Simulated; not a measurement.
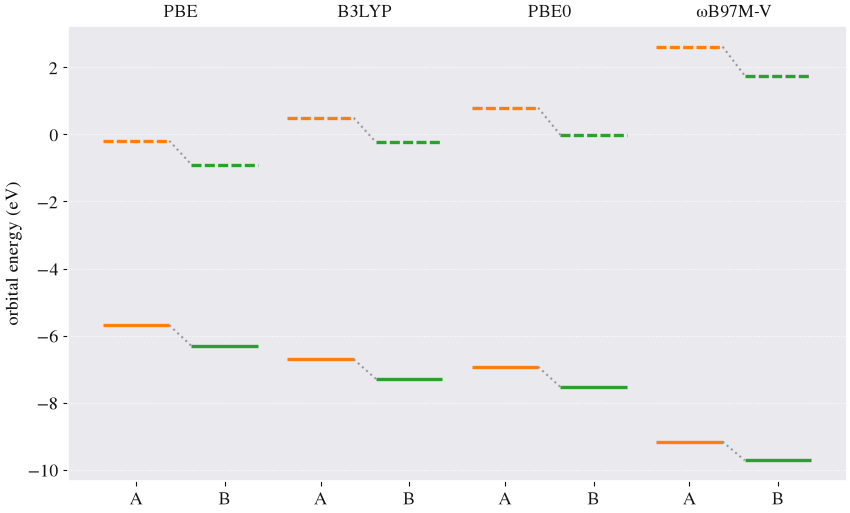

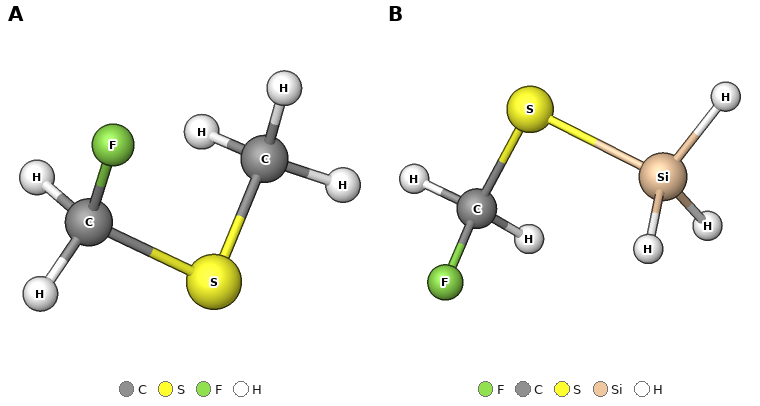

One change: A, C₂H₅FS (SMILES CSCF), becomes B, CH₅FSSi (SMILES FCS[SiH3]). CH₃ on S is replaced by SiH₃. HOMO (solid) and LUMO (dashed) computed in def2-TZVPP at PBE0-D4/def2-TZVP geometries, both minima by their frequencies, gas phase. Empty levels above zero depend strongly on the basis.

What does the change do to HOMO and LUMO?

PBE: the HOMO falls by 0.62 eV, the LUMO falls by 0.71 eV, and the separation goes from 5.50 to 5.41 eV. B3LYP: the HOMO falls by 0.58 eV, the LUMO falls by 0.72 eV, and the separation goes from 7.20 to 7.06 eV. PBE0: the HOMO falls by 0.60 eV, the LUMO falls by 0.81 eV, and the separation goes from 7.73 to 7.52 eV. ωB97M-V: the HOMO falls by 0.56 eV, the LUMO falls by 0.86 eV, and the separation goes from 11.78 to 11.48 eV.

Do the functionals agree on the effect?

They agree on the direction for both levels; the HOMO shift lies between −0.62 and −0.56 eV and the LUMO shift between −0.86 and −0.71 eV, while the separations themselves differ by up to 6.3 eV between functionals.

Note: one conformer of each flexible molecule.
